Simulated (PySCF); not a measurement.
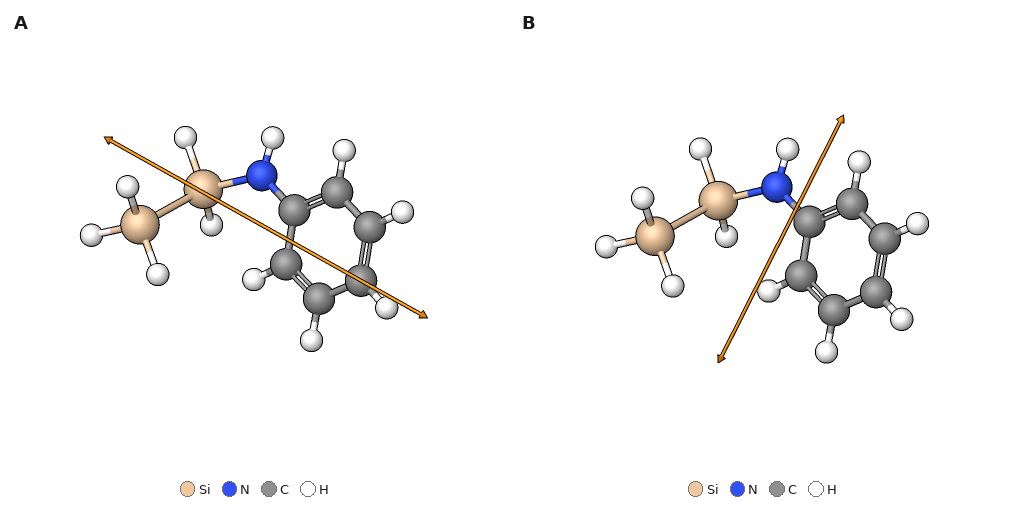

The double arrows show the directions of two transition dipoles from the ground state (lengths mean nothing). The computed structure is the end point of a PBE0-D3(BJ)/def2-SVP optimisation. No frequency run is at hand to confirm it as a minimum. Method: TDDFT CAM-B3LYP/def2-SVPD, vertical, gas phase, core orbitals frozen in the response (PySCF 2.14.0).

One belongs to singlet state 7 and one to singlet state 9. Which is which?

Answer. A: state 7, 6.48 eV (191 nm), oscillator strength 0.047, mainly HOMO → LUMO+7 (weight 0.52).
B: state 9, 6.66 eV (186 nm), oscillator strength 0.15, of mixed character, with the largest part HOMO−1 → LUMO+2 (weight 0.40).

The TDDFT CAM-B3LYP/def2-SVPD run behind this (20 atoms in its input) took 5 min of wall time on one thread (processor not recorded).
